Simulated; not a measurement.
A series of calculations on SiH₄OBrF

### Relaxation

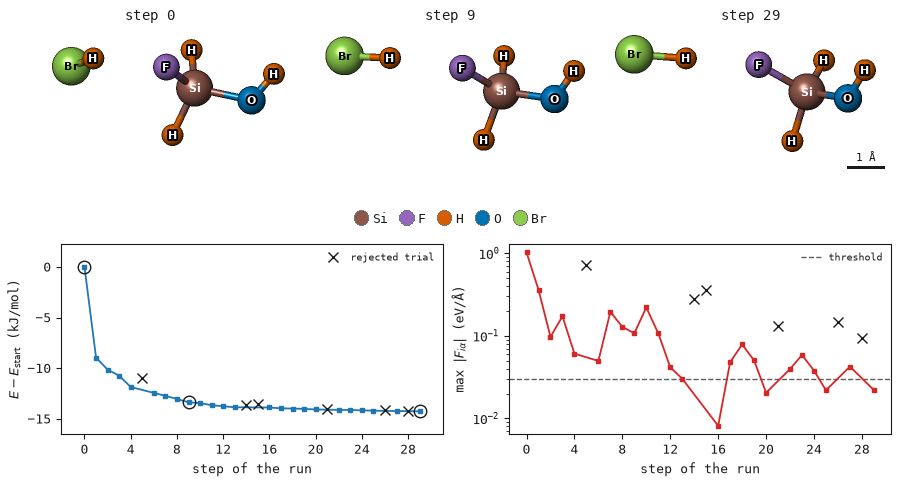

Frames of a relaxation of SiH$_{4}$OBrF, marked on the history of the run. The picture is a ball-and-stick view, seen from a free direction.

The run was meant to prepare an end point of a later path (reaction) calculation, from a guessed geometry; whether the relaxed structure still is that end point isn't judged here.

The calculation used an electronic-structure code, RKS B3LYP/def2-SVP.

Input file:
```yaml
crystal:
  periodic: [false, false, false]
  atoms:
    - { symbol: Si, position_ang: [-0.116253, 0.126684, -0.111939] }
    - { symbol: F, position_ang: [-0.169326, 0.149806, 1.504245] }
    - { symbol: H, position_ang: [1.290327, 0.28514, -0.523249] }
    - { symbol: O, position_ang: [-0.910801, 1.444471, -0.714778] }
    - { symbol: H, position_ang: [-1.873493, 1.462652, -0.686545] }
    - { symbol: H, position_ang: [-0.764191, -1.135681, -0.533866] }
    - { symbol: Br, position_ang: [1.684059, -2.548033, 1.295838] }
    - { symbol: H, position_ang: [1.006177, -1.499137, 2.128593] }
basis:
  gaussian: { orbitals: def2-SVP }
hamiltonian:
  xc: b3lyp
relax:
  f_tol: 0.03
  max_steps: 50
```

Command:
```bash
dft run input.yaml --threads 2 --pin off --max-ram 3072MiB --backend cpu --events-out ev --progress --plain --runs-dir out
```

What happens along the run?

After 23 accepted moves (29 points after the start) the energy has fallen by 14.3 kJ/mol. The largest force component goes from 1 to 0.022 eV/Å. The line search rejected the trial steps at points 5, 14, 15, 21, 26, 28 of the run, counted from 0. The forces were under the threshold at step 16 (counted from 0), but the run went on from there. Br7 moves most after the best rigid fit: 1.72 Å. Largest moves by element: Br 1.72 Å, F 1.08 Å, H 1.03 Å, Si 0.51 Å, O 0.44 Å. Among the contacts that change: Si1–Br7 3.518 → 4.978 Å, Br7–H8 1.501 → 1.434 Å, Si1–F2 1.617 → 1.640 Å, Si1–H6 1.480 → 1.485 Å. Cost: 29 s on 2 threads of AMD EPYC 9R45 96-Core Processor (Zen 5), with other jobs on the host, peak memory 0.23 GiB. From step 0 to 9: Br7 moves most (0.95 Å), energy −13.4 kJ/mol. From step 9 to 29: Br7 moves most (0.83 Å), energy −0.89 kJ/mol.

```
step  E − E(0), kJ/mol  largest force component, eV/Å      note
   0              0.00                         1.0231          
   1             -8.96                         0.3619          
   2            -10.14                         0.0971          
   3            -10.75                         0.1723          
   4            -11.86                         0.0609          
   5            -10.95                         0.7242  rejected
   6            -12.44                         0.0496          
   7            -12.74                         0.1953          
   8            -13.04                         0.1284          
   9            -13.37                         0.1074          
  10            -13.45                         0.2207          
  11            -13.66                         0.1071          
  12            -13.76                         0.0417          
  13            -13.86                         0.0303          
  14            -13.64                         0.2779  rejected
  15            -13.51                         0.3559  rejected
  16            -13.89                         0.0081          
  17            -13.97                         0.0479          
  18            -13.99                         0.0786          
  19            -14.03                         0.0504          
  20            -14.08                         0.0205          
  21            -14.02                         0.1298  rejected
  22            -14.12                         0.0396          
  23            -14.14                         0.0586          
  24            -14.17                         0.0379          
  25            -14.20                         0.0219          
  26            -14.12                         0.1486  rejected
  27            -14.24                         0.0424          
  28            -14.24                         0.0933  rejected
  29            -14.27                         0.0220
```

### Relaxation

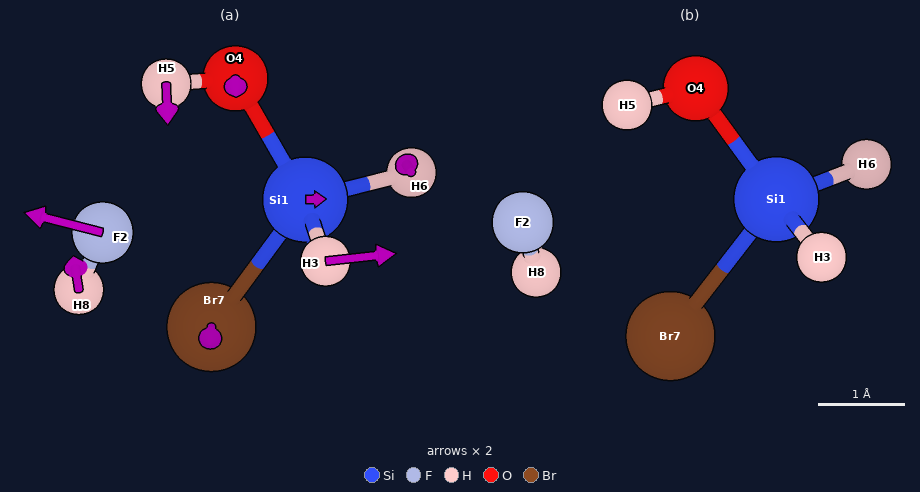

The structure of SiH$_{4}$OBrF before (left) and after (right) a relaxation, at one scale. The purple arrows give the displacements, magnified 2 times.

Style: ball-and-stick. Shown at a tilt.

The run was meant to prepare an end point of a later path (reaction) calculation, from a guessed geometry; whether the relaxed structure still is that end point isn't judged here.

Level of theory: RKS B3LYP/def2-SVP.

The input:
```yaml
crystal:
  periodic: [false, false, false]
  atoms:
    - { symbol: Si, position_ang: [0.124505, -0.450858, -0.605031] }
    - { symbol: F, position_ang: [0.307618, 0.665923, 1.960875] }
    - { symbol: H, position_ang: [1.389105, 0.308974, -0.426337] }
    - { symbol: O, position_ang: [-1.24742, 0.390274, -0.241785] }
    - { symbol: H, position_ang: [-1.225455, 0.834404, 0.618838] }
    - { symbol: H, position_ang: [-0.055961, -0.963679, -1.982063] }
    - { symbol: Br, position_ang: [0.355402, -2.341199, 0.689714] }
    - { symbol: H, position_ang: [0.498705, -0.157938, 2.344088] }
basis:
  gaussian: { orbitals: def2-SVP }
hamiltonian:
  xc: b3lyp
relax:
  f_tol: 0.03
  max_steps: 50
```

Command:
```bash
dft run input.yaml --threads 2 --pin off --max-ram 3072MiB --backend cpu --events-out ev --progress --plain --runs-dir out
```

> Summarise the run.

The energy falls by 0.133 eV in 6 accepted moves (8 points after the start). The largest force component goes from 0.38 to 0.02 eV/Å. The line search rejected the trial steps at points 5, 7 of the run, counted from 0. The largest move after the best rigid fit is that of F2, 0.49 Å. Largest moves by element: F 0.49 Å, H 0.43 Å, Br 0.32 Å, O 0.21 Å, Si 0.13 Å. Some distances before and after: Si1–Br7 2.303 → 2.290 Å, F2–H8 0.929 → 0.940 Å, Si1–O4 1.650 → 1.644 Å, O4–H5 0.969 → 0.974 Å. Bond angles that change, for instance: O4–Si1–Br7 112.2° → 109.5°, O4–Si1–H6 106.3° → 108.6°, H6–Si1–Br7 104.5° → 106.8°.

### Path

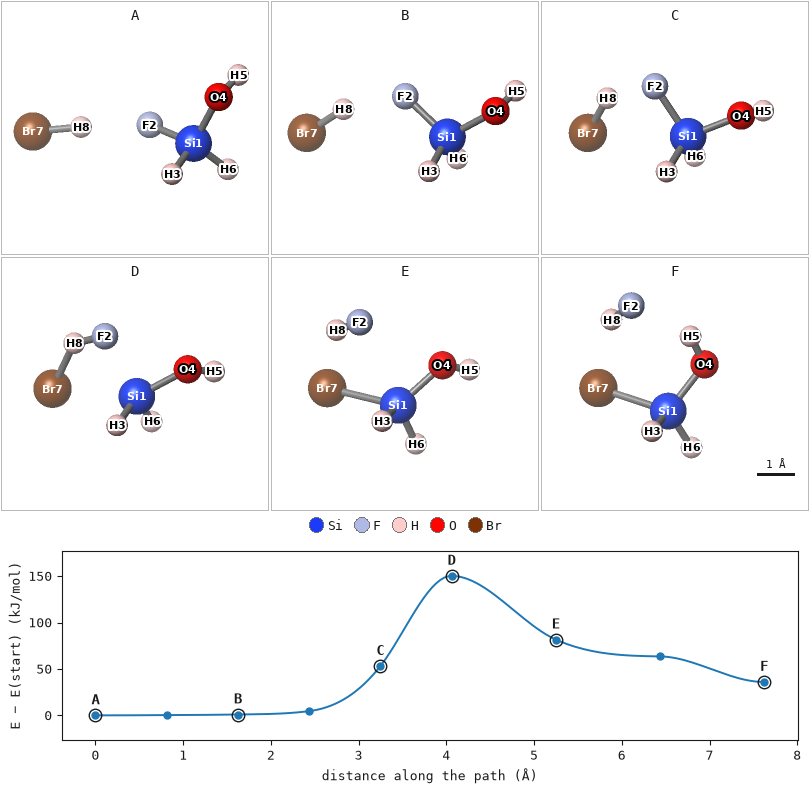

A nudged-elastic-band calculation for SiH$_{4}$OBrF. Images are numbered from 0 (start) to 8 (end). Frames A to F are images 0, 2, 4, 5, 6, 8. A ball-and-stick model, seen at a tilt.

All numbers below come from an electronic-structure code, RKS B3LYP/def2-SVP. Run with 7 movable images; climbing image; force threshold 0.03 eV/Å; iteration limit 60; starting path through a guess of the saddle point.

Question: Describe the mechanism and the energy profile.

Answer: Breaking: Br7–H8 (1.43 → 1.85 at the top → 2.41 Å), Si1–F2 (1.64 → 1.95 at the top → 3.27 Å). Forming: F2–H8 (2.04 → 1.04 at the top → 0.94 Å), Si1–Br7 (4.98 → 2.67 at the top → 2.29 Å). The highest point, image 5, lies 150.3 kJ/mol above the start and 114.3 kJ/mol above the end; the end is at +36.0 kJ/mol relative to the start. The band converged in 36 iterations, with a climbing image at the top. At the top, the vibrational analysis gives one imaginary mode (266i cm⁻¹), as a transition state must have.

The run took 3.5 min on 2 threads of AMD EPYC 9R45 96-Core Processor (Zen 5), with other jobs on the host, peak memory 0.25 GiB.
